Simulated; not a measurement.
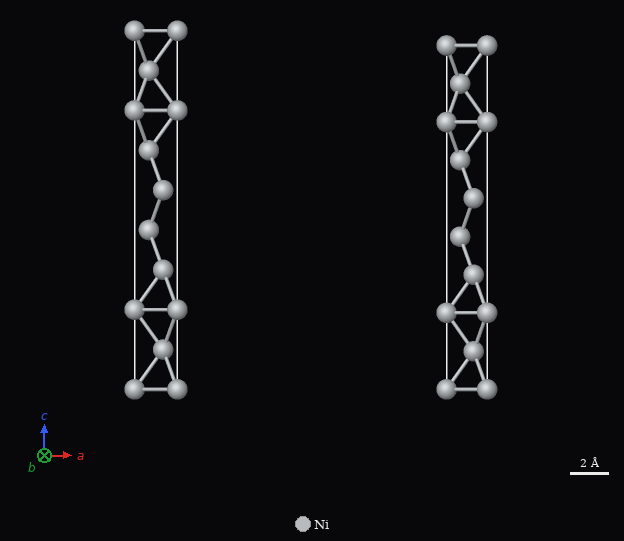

Two geometries of a crystal of Ni (built on the samarium (9R)_166 type) (coarse preliminary run), drawn at one scale. One is the start of a relaxation, the other its converged end. A ball-and-stick model of the conventional cell (3 times the calculation's cell), seen along the b axis. Lengths and directions refer to the drawn axes.

The calculation used an electronic-structure code, DFT r2SCAN, scalar-relativistic, plane waves, PAW. (plane-wave cutoff 500 eV; k-point mesh 9 × 9 × 9; occupations gaussian; smearing width 0.1 eV; collinear spin; cell and atoms relaxed; force threshold 0.04 eV/Å; at most 70 steps)

Which geometry has the lower energy?

The right one is the relaxed one. Case: samarium (9R) type (R-3m, No. 166). The largest moves relative to the cell, 0.006 Å, are those of Ni atoms. The drawn cell changes as follows: a = b 2.604 → 2.467 Å (−5.2 %), c 18.875 → 18.099 Å (−4.1 %); the volume changes by −13.9 %. Some distances before and after: Ni–Ni 2.604 → 2.467 Å, Ni–Ni 2.580 → 2.459 Å. The space group stays R-3m (No. 166). The energy falls by 0.412 eV per cell of the calculation in 3 accepted moves (4 points after the start). The largest force component goes from 0.013 to 0.00012 eV/Å. The pressure goes from −21.85 to −0.22 GPa. The SCF was repeated once at an unchanged geometry on a basis and grid sized afresh for the cell, which shifted the energy by 3.5 meV per cell of the calculation at most.

The r2SCAN cell relaxation behind this (3 atoms in its input) took 40 s of wall time on 4 threads (processor not recorded). The program was a development build.
